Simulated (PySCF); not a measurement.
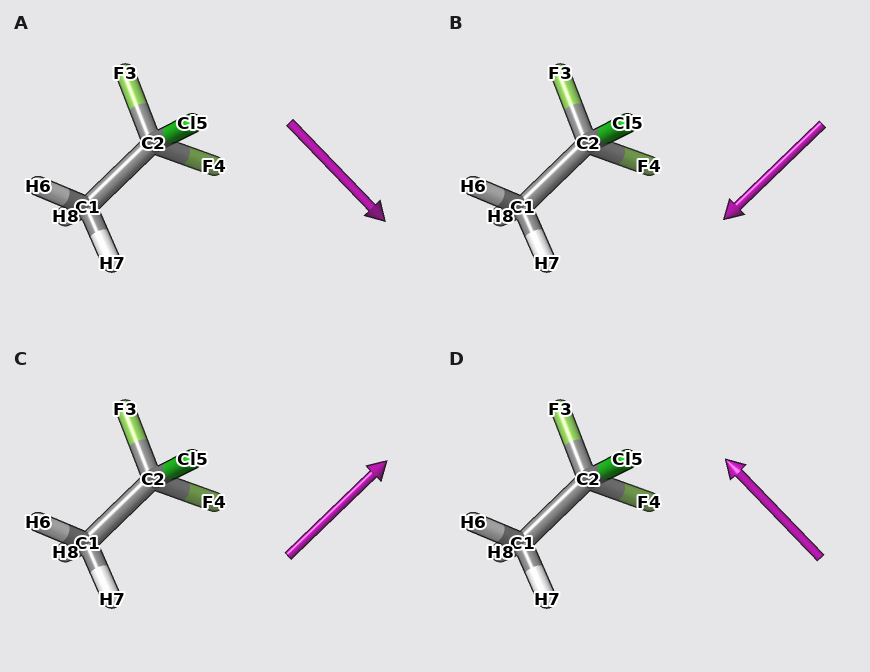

The same molecule four times, each with an arrow. Computed geometry: GFN2-xTB optimisation. No frequency run is at hand to confirm it as a minimum. Method: B3LYP/pcJ-1, gas phase (PySCF 2.14.0).

**Which arrow points along the dipole moment, from the negative to the positive end?**

B. The dipole moment is 2.29 D; it points from the side of Cl5 to the side of H6, H7, H8 (the outermost atoms at the two ends).

Time and hardware: the B3LYP/pcJ-1 indirect spin-spin coupling run behind this (8 atoms in its input) took 13 s of wall time on one thread (processor not recorded).
